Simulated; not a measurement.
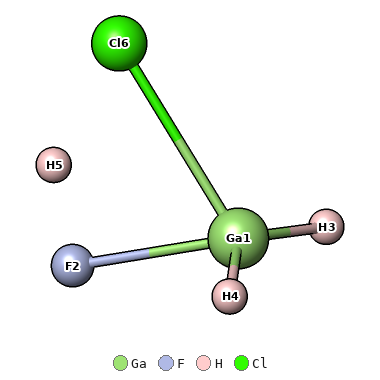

The system is the reacting system ClFGaH₃ (fragments FGaH₂ + ClH where the first distance is long, ClGaH₂ + FH where the second is long); the picture shows the reference structure. 
- Coordinates scanned: (1) distance Ga1–Cl6 (bond that forms); (2) distance Ga1–F2 (bond that breaks).
- Relaxed at each point: all other coordinates.
- The scan uses a 13 × 13 grid.
- Points are written as (first, second).
- Energies: kJ/mol, counted from a guessed transition structure relaxed with its forming and breaking bonds held.
- Energies and slopes of some neighbouring points disagree (a jump in structure or state, or too coarse a mesh). The reference is spin-restricted, so regions where a bond is pulled apart into radicals lie too high.
- All numbers below come from RHF/def2-SVP.

Its coordinates:

```xyz
6

Ga   -0.4389   -0.6162   -0.4002
F     0.6897    1.1645   -0.6801
H     0.5045   -1.7723   -0.8021
H    -1.9178   -0.2000   -0.5664
H     0.8094    1.1699    0.5141
Cl    0.3531    0.2541    1.9344
```

Range: distance Ga1–Cl6 (bond that forms) from 2.016 to 3.516 Å; distance Ga1–F2 (bond that breaks) from 1.638 to 3.438 Å.

### What will the energy surface look like?

The lowest grid point is at (2.176 Å, 2.395 Å), −106 kJ/mol from a guessed transition structure relaxed with its forming and breaking bonds held. Some other grid points that lie below all their computed neighbours, which need not make them true minima: (3.063 Å, 1.719 Å) (45 kJ/mol higher). The highest grid point, (3.516 Å, 3.438 Å), lies 276 kJ/mol above the lowest.

```
second ↓, first →  2.016  2.083  2.176  2.281  2.396  2.518  2.647  2.781  2.920  3.063  3.210  3.361  3.516
            3.438    −61    −78    −88    −84    −69    −44    −15     18     51     83    114    143    170
            3.252    −63    −81    −91    −87    −72    −48    −18     14     46     78    108    137    163
            3.071    −66    −84    −94    −90    −75    −52    −23      9     41     72    102    129    155
            2.894    −68    −87    −97    −94    −79    −56    −28      3     34     65     93    120    144
            2.722    −71    −90   −100    −97    −83    −61    −33     −3     27     56     84    109    132
            2.556    −74    −93   −104   −101    −88    −66    −40    −11     18     46     72     96    117
            2.395    −75    −94   −106   −104    −92    −71    −46    −19      9     35     59     80     99
            2.241    −73    −93   −105   −105    −93    −74    −51    −25      0     23     54     58     62
            2.094    −66    −86    −99   −100    −90    −72    −51    −28     −6     13      7     10     12
            1.956    −47    −68    −83    −84    −76    −61    −42    −23    −36    −35    −34    −32    −31
            1.830    −11    −33    −49    −53    −46    −34    −19    −59    −61    −60    −59    −58    −57
            1.719     47     24      7      2      5    −45    −54    −59    −60    −61    −60    −59    −58
            1.638    114     91     73     20     −4    −20    −30    −35    −37    −38    −37    −36    −35
```

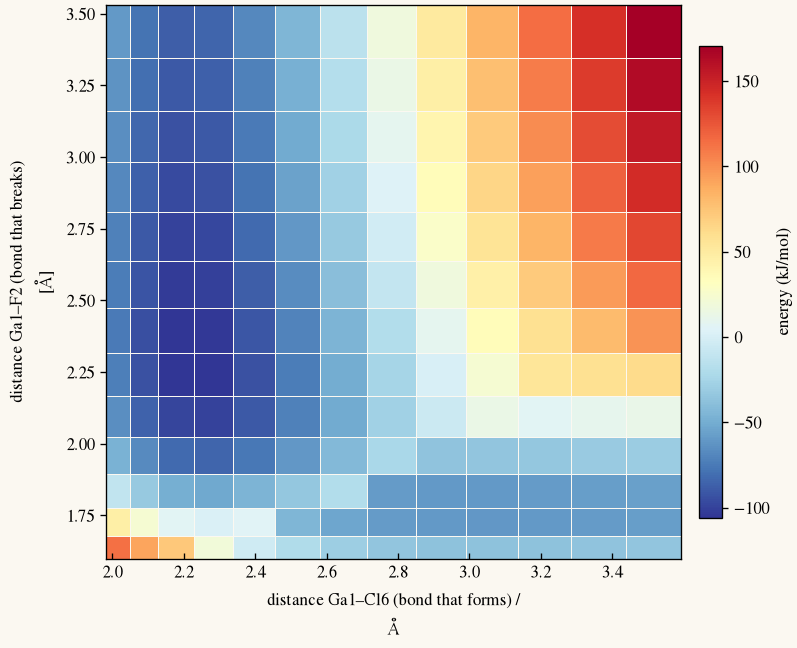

Drawn: one coloured cell a grid point.

The whole map (169 points run) took 18 min on 1 thread of Intel(R) Xeon(R) Platinum 8375C CPU @ 2.90GHz (Ice Lake), on a shared host.
